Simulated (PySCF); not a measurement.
# C$_{6}$H$_{9}$F (SMILES CC[C@H](F)C1=CC1): what the fields show

Input

```
{"job": {"kind": "uv", "xc": "wB97X-D", "basis": "def2-SVPD", "ip": true, "dynamic": false}, "charge": 0, "multiplicity": 1}
C     -1.778943     0.616516     0.698672
C     -1.236369    -0.779344     0.442888
C     -0.124696    -0.831277    -0.597531
F      0.124920    -2.148585    -0.914161
C      1.127616    -0.189010    -0.157292
C      2.400677    -0.249900     0.086334
C      1.766271     1.092133     0.292255
H     -2.609180     0.583750     1.419168
H     -1.008957     1.286472     1.107701
H     -2.161768     1.075405    -0.226718
H     -2.036099    -1.443329     0.077086
H     -0.854367    -1.229002     1.373860
H     -0.468375    -0.323799    -1.520770
H      3.320791    -0.826046     0.119883
H      1.937137     1.902199    -0.436747
H      1.584614     1.466160     1.313558
```

Run with:

```sh
OMP_NUM_THREADS=1 python probes_run.py task.json out
```

Geometry: PBE0-D3(BJ)/def2-SVP.

Theory: wB97X-D/def2-SVPD, SCF density, gas phase in PySCF 2.14.0.

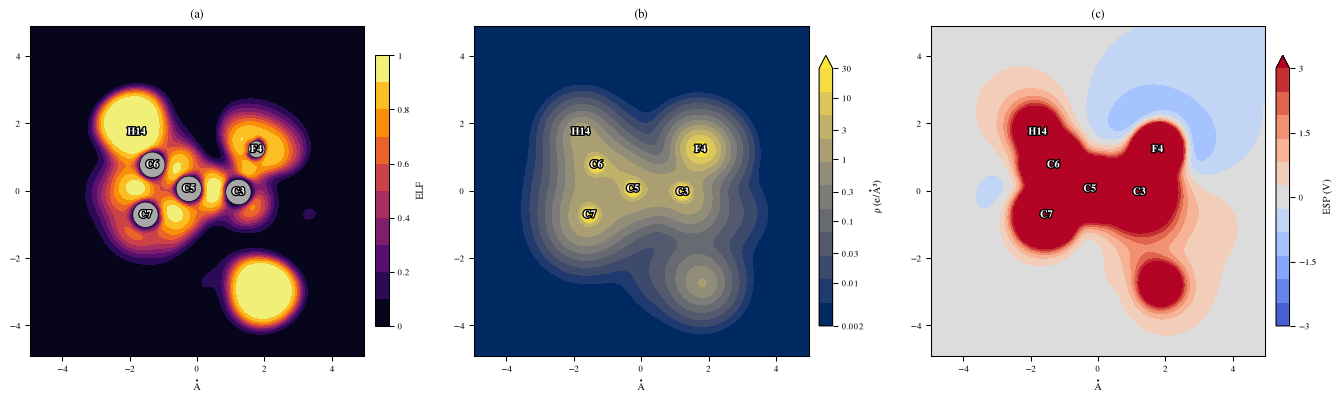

Figure 1. (a) ELF; (b) total electron density; (c) electrostatic potential on the plane of atoms F4, C3 and C5. Grey discs cover the atomic cores in the ELF map.

What do the fields say about this system?

The plane passes through C, F and H nuclei.
C–C (1.30 Å): ρ is about 2.3 e/Å³ halfway; the ELF peaks at about 0.85 between the atoms (a multiple bond).
C–F (1.38 Å): ρ is about 2.1 e/Å³ halfway, with its minimum of 1.6 e/Å³ about 0.5 Å from C; the ELF peaks at about 0.85 between the atoms (a polar covalent bond).
C–H (1.09 Å): ρ at the midpoint is about 1.9 e/Å³; the ELF climbs to about 1 towards the hydrogen, as it does in any bond to H: an ordinary covalent bond to hydrogen.
C–C (1.47 Å): the density is about 1.8 e/Å³ at the midpoint; the ELF peaks at about 0.95 between the atoms (localised, covalent bonding).
The ELF also peaks beside F4, away from the bonds: lone-pair regions.
In this plane, outside the dense part of the molecule, the potential is most negative (−1.3 V) near F4.

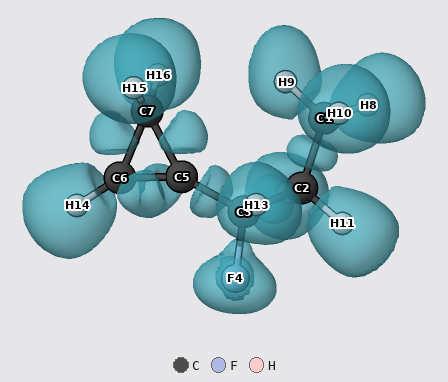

Figure 2. Isosurface of the electron localisation function at 0.75 (cyan), seen at a tilt. Core shells and regions of very low density are left out.

Identify the bonds, lone pairs and shells in this picture.

The surface consists of six regions between bonded C–C atoms (shared pairs), nine regions around hydrogen nuclei and one region on F in which the atom's valence shell and bonds are merged.

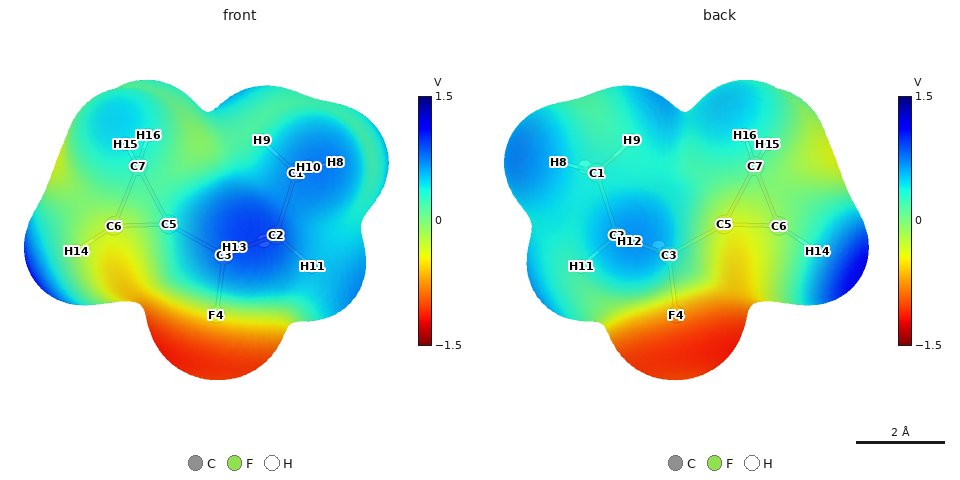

Figure 3. The electrostatic potential painted on the density surface at 0.002 e/bohr³, seen from the front and from behind; red is negative and blue positive.

Describe the electrostatic potential map.

The most negative region (about −1.1 V) lies over F4, the most positive (about +1.1 V) over H14.

What dipole moment does the calculation give?

Its dipole moment is 1.52 D.

The TDDFT wB97X-D/def2-SVPD run behind this (16 atoms in its input) took 73 s of wall time on one thread of Arm Neoverse V2, with a peak memory of 0.93 GiB. The host was shared with other jobs.
